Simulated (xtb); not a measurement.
**Energy and gradient calculation of SiAsH₅O**

The run: energy and gradient calculation of SiAsH₅O, SMILES O[SiH2][AsH2]. Method and program: GFN0-xTB (xtb 6.7.1).

The geometry was optimised with GFN2-xTB.

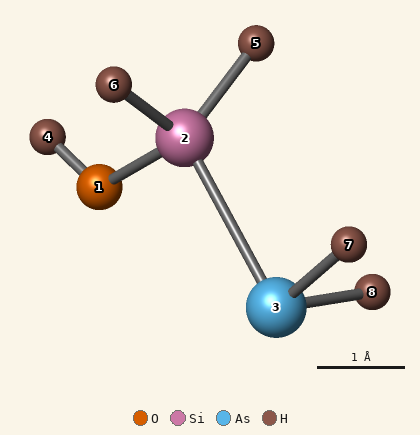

**Figure 1.** The input geometry (ball-and-stick view, seen at a tilt; atoms are numbered from 1 in the order of the input). Bond lengths as drawn: As–H 1.50 Å, As–Si 2.31 Å, H–O 0.95 Å, H–Si 1.47 Å and O–Si 1.63 Å.

Input file (struc.xyz):
```
8

O     -1.68203000     0.23418000    -0.24737000
Si    -0.07368000     0.51578000    -0.23086000
As     0.62251000    -1.09622000     1.27291000
H     -2.27291000     0.76292000    -0.77638000
H      0.43725000     0.44979000    -1.60952000
H      0.17494000     1.89577000     0.21936000
H      2.06489000    -0.69519000     1.12028000
H      0.82123000    -2.12414000     0.19578000
```

File .CHRG:
```
0
```

File .UHF:
```
0
```

Command:
```bash
xtb --gfn 0 --grad -P 1 -- struc.xyz > struc.out
```

Output:
```
* xtb version 6.7.1
   ID    Z sym.   atoms
    1    8 O      1
    2   14 Si     2
    3   33 As     3
    4    1 H      4-8

           -------------------------------------------------
          |                Calculation Setup                |
           -------------------------------------------------

          program call               : xtb --gfn 0 --grad -P 1 -- struc.xyz
          coordinate file            : struc.xyz
          omp threads                :                     1

           -------------------------------------------------
          |                 G F N 0 - x T B                 |
           -------------------------------------------------

      * Hamiltonian:
        H0-scaling (s, p, d)           2.000000    2.486800    2.270000
        zeta-weighting                 1.000000
      * Dispersion:
        s8                             2.850000
        a1                             0.800000
        a2                             4.600000
        s9                             0.000000
      * Repulsion:
        kExp                           1.500000
        rExp                           1.000000
      * Coulomb:
        alpha                          0.000000
        third order                    atomic
        anisotropic                    false
      * Polar bond correction:
        rad-shift                      0.053700
        strength                      -0.012900
        en-exp                         3.484700
        en-scale                       0.509700

          ...................................................
          :                      SETUP                      :
          :.................................................:
          :  # basis functions                  34          :
          :  # atomic orbitals                  32          :
          :  # shells                           18          :
          :  # electrons                        20          :
          :  electronic temp.          300.0000000     K    :
          :  accuracy                    1.0000000          :
          :  -> integral cutoff          0.2500000E+02      :
          :  -> integral neglect         0.1000000E-07      :
          ...................................................
  Checking positiv definite overlap ...  done.

         #    Occupation            Energy/Eh            Energy/eV
      -------------------------------------------------------------
         1        2.0000           -0.6935620             -18.8728
       ...           ...                  ...                  ...
         4        2.0000           -0.5227855             -14.2257
         5        2.0000           -0.4926726             -13.4063
         6        2.0000           -0.4770012             -12.9799
         7        2.0000           -0.4657402             -12.6734
         8        2.0000           -0.4492705             -12.2253
         9        2.0000           -0.4374934             -11.9048
        10        2.0000           -0.4014901             -10.9251 (HOMO)
        11                         -0.2410925              -6.5605 (LUMO)
        12                         -0.2385066              -6.4901
        13                         -0.2015667              -5.4849
        14                         -0.1921842              -5.2296
        15                         -0.1733580              -4.7173
       ...                                ...                  ...
        32                          1.4694317              39.9853
      -------------------------------------------------------------
                  HL-Gap            0.1603977 Eh            4.3646 eV
             Fermi-level            0.0000000 Eh            0.0000 eV

 EHT (total)                   0 d,  0 h,  0 min,  0.002 sec
 EHT setup                      ...        0 min,  0.000 sec (  2.232%)
 Coordination number            ...        0 min,  0.000 sec (  1.061%)
 EEQ model density              ...        0 min,  0.000 sec (  1.134%)
 D4 Dispersion                  ...        0 min,  0.000 sec (  4.418%)
 Integral evaluation            ...        0 min,  0.000 sec ( 27.836%)
 Cholesky factorization         ...        0 min,  0.000 sec (  1.719%)
 Zeroth order Hamiltonian       ...        0 min,  0.000 sec ( 14.727%)
 Gradient calculation           ...        0 min,  0.001 sec ( 42.868%)

         :::::::::::::::::::::::::::::::::::::::::::::::::::::
         ::                     SUMMARY                     ::
         :::::::::::::::::::::::::::::::::::::::::::::::::::::
         :: total energy             -10.340479587437 Eh    ::
         :: gradient norm              0.032857891638 Eh/a0 ::
         :: HOMO-LUMO gap              4.364642572423 eV    ::
         ::.................................................::
         :: H0 energy                -10.329525506949 Eh    ::
         :: repulsion energy           0.074132643379 Eh    ::
         :: electrostat energy        -0.083405855068 Eh    ::
         :: -> Gsolv                   0.000000000000 Eh    ::
         ::    -> Gsasa                0.000000000000 Eh    ::
         ::    -> Gshift               0.000000000000 Eh    ::
         :: dispersion energy         -0.001680868800 Eh    ::
         :: short-range corr.          0.000000000000 Eh    ::
         :: add. restraining           0.000000000000 Eh    ::
         :: total charge               0.000000000000 e     ::
         :::::::::::::::::::::::::::::::::::::::::::::::::::::

           -------------------------------------------------
          |                Property Printout                |
           -------------------------------------------------

    * Orbital Energies and Occupations

         #    Occupation            Energy/Eh            Energy/eV
      -------------------------------------------------------------
         1        2.0000           -0.6935620             -18.8728
         2        2.0000           -0.6347217             -17.2717
         3        2.0000           -0.5900256             -16.0554
         4        2.0000           -0.5227855             -14.2257
         5        2.0000           -0.4926726             -13.4063
         6        2.0000           -0.4770012             -12.9799
         7        2.0000           -0.4657402             -12.6734
         8        2.0000           -0.4492705             -12.2253
         9        2.0000           -0.4374934             -11.9048
        10        2.0000           -0.4014901             -10.9251 (HOMO)
        11                         -0.2410925              -6.5605 (LUMO)
        12                         -0.2385066              -6.4901
        13                         -0.2015667              -5.4849
        14                         -0.1921842              -5.2296
        15                         -0.1733580              -4.7173
        16                         -0.1165091              -3.1704
        17                         -0.1028595              -2.7990
        18                         -0.0983975              -2.6775
        19                         -0.0912673              -2.4835
        20                         -0.0627143              -1.7065
        21                         -0.0338347              -0.9207
       ...                                ...                  ...
        32                          1.4694317              39.9853
      -------------------------------------------------------------
                  HL-Gap            0.1603977 Eh            4.3646 eV
             Fermi-level            0.0000000 Eh            0.0000 eV

     #   Z          covCN         q      C6AA      α(0)
     1   8          1.576    -0.735    28.481     7.215
     2  14          3.532     0.595   136.080    21.716
     3  33          2.871    -0.093   239.692    28.132
     4   1          0.809     0.345     0.600     1.216
     5   1          0.916    -0.094     5.369     3.624
     6   1          0.916    -0.090     5.230     3.577
     7   1          0.971     0.026     2.640     2.539
     8   1          0.971     0.047     2.347     2.394

 Mol. C6AA /au·bohr⁶  :       1661.600797
 Mol. C8AA /au·bohr⁸  :      82308.499861
 Mol. α(0) /au        :         70.414096

Wiberg/Mayer (AO) data.
largest (>0.10) Wiberg bond orders for each atom

 ---------------------------------------------------------------------------
     #   Z sym  total        # sym  WBO       # sym  WBO       # sym  WBO
 ---------------------------------------------------------------------------
     1   8      2.246 --     2      1.230     4      0.965
     2  14      4.051 --     1      1.230     3      0.999     5      0.868
                             6      0.866
     3  33      2.986 --     2      0.999     7      0.943     8      0.940
     4   1      0.978 --     1      0.965
     5   1      0.920 --     2      0.868
     6   1      0.918 --     2      0.866
     7   1      0.974 --     3      0.943
     8   1      0.976 --     3      0.940
 ---------------------------------------------------------------------------

Topologies differ in total number of bonds
Writing topology from bond orders to xtbtopo.mol

 dipole moment from electron density (au)
     X       Y       Z
  -0.4735   0.4105  -0.3325  total (Debye):    1.803

           -------------------------------------------------
          | TOTAL ENERGY              -10.340479587437 Eh   |
          | GRADIENT NORM               0.032857891638 Eh/α |
          | HOMO-LUMO GAP               4.364642572423 eV   |
           -------------------------------------------------

------------------------------------------------------------------------
------------------------------------------------------------------------
 total:
 *  cpu-time:     0 d,  0 h,  0 min,  0.010 sec
 * ratio c/w:     1.000 speedup
 SCF:
 *  cpu-time:     0 d,  0 h,  0 min,  0.002 sec
 * ratio c/w:     1.000 speedup
```

Summary:

- outcome: converged
- electrons treated: 20
- total energy: −10.340480 hartree
- dispersion energy: −0.001681 hartree
- basis functions: 34
- largest force: 1.235 eV/Å
- HOMO: −10.93 eV
- LUMO: −6.56 eV
- dipole moment: 1.80 D
- hardware: 1 thread of Arm Neoverse V1, 24 GiB of memory available, shared host
- peak memory: 0.075 GiB
